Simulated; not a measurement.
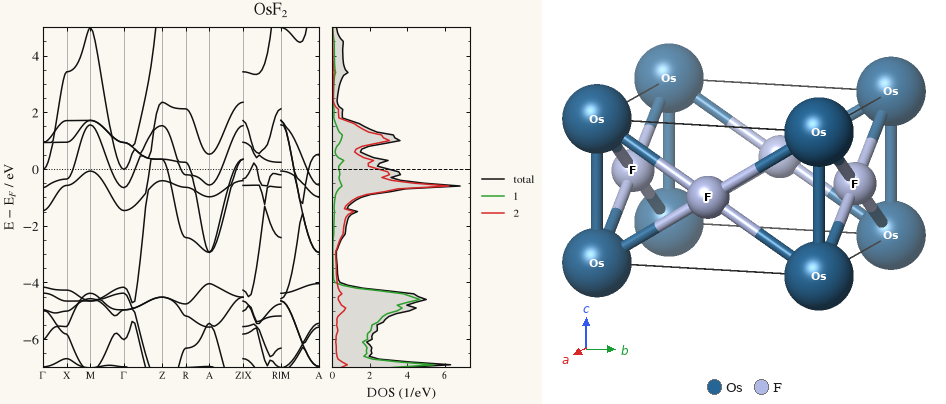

Band structure and density of states, beside the structure. Energies are counted from the Fermi level. The partial curves are projected on Löwdin-orthogonalised atomic shells.

The material is OsF$_{2}$, space group P4/mmm (No. 123), 3 atoms in the cell.

Method: DFT PBE, scalar-relativistic, plane waves, PAW, no spin polarisation, 12×12×18 k mesh, 420 eV cutoff, Gaussian smearing of 0.1 eV.

Question: The numbered curves are projections. Which is which? The candidates: F 2p, Os 5d.

Answer: 1 is F 2p; 2 is Os 5d.

Question: Is there a gap at the Fermi level?

Answer: A metal: bands cross the Fermi level along this path.

The structure is an invented one, so it need not be a known or stable phase. Spin-orbit coupling is left out, which matters for Os.

Timing: the PBE single point behind this (3 atoms in its input) took 39 s of wall time on one thread of Arm Neoverse V2, with a peak memory of 0.5 GiB. The host was shared with other jobs. The program was a development build.
